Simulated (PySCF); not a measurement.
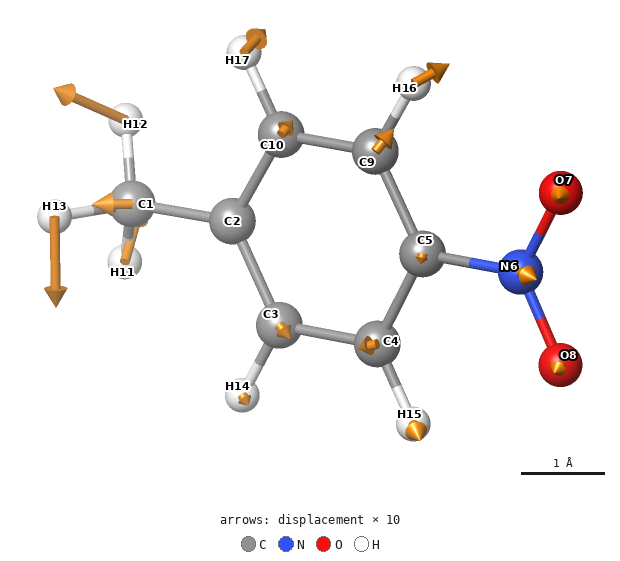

A relaxation of C$_{7}$H$_{7}$NO$_{2}$. The starting structure is drawn; orange arrows show the displacements, 10 times their true length. The two geometries are superimposed by the best rigid fit.

Style: ball-and-stick. Shown at a tilt.

The start comes from GFN2-xTB. Its atoms were then displaced at random by about 0.01 Å.

Computed with PBE0-D3(BJ)/def2-SVP geometry optimisation, gas phase in PySCF 2.14.0, density-fitted response routines. 

**Which element moves most?**

Hydrogen: up to 0.12 Å, against 0.05 Å for carbon.

**Describe the change and its energy.**

The atom that moves furthest after the best rigid fit is H12 (0.12 Å). By element the largest moves are H 0.12 Å, C 0.05 Å, N 0.03 Å, O 0.02 Å. Among the contacts that change: C3–C4 1.433 → 1.389 Å, C1–H13 1.143 → 1.103 Å, C5–N6 1.436 → 1.466 Å, C1–C2 1.469 → 1.499 Å. Bond angles that change, for instance: C5–C4–H15 122.5° → 119.2°, H12–C1–H13 105.1° → 107.4°, C3–C4–H15 120.1° → 122.2°. Over 14 geometry steps the energy falls by 18.3 kJ/mol.

Timing: the PBE0-D3(BJ)/def2-SVP geometry optimisation behind this (17 atoms in its input) needed 4.2 min of wall time on one thread of Arm Neoverse V1, with a peak memory of 0.73 GiB. The host was shared with other jobs, which can slow a run.
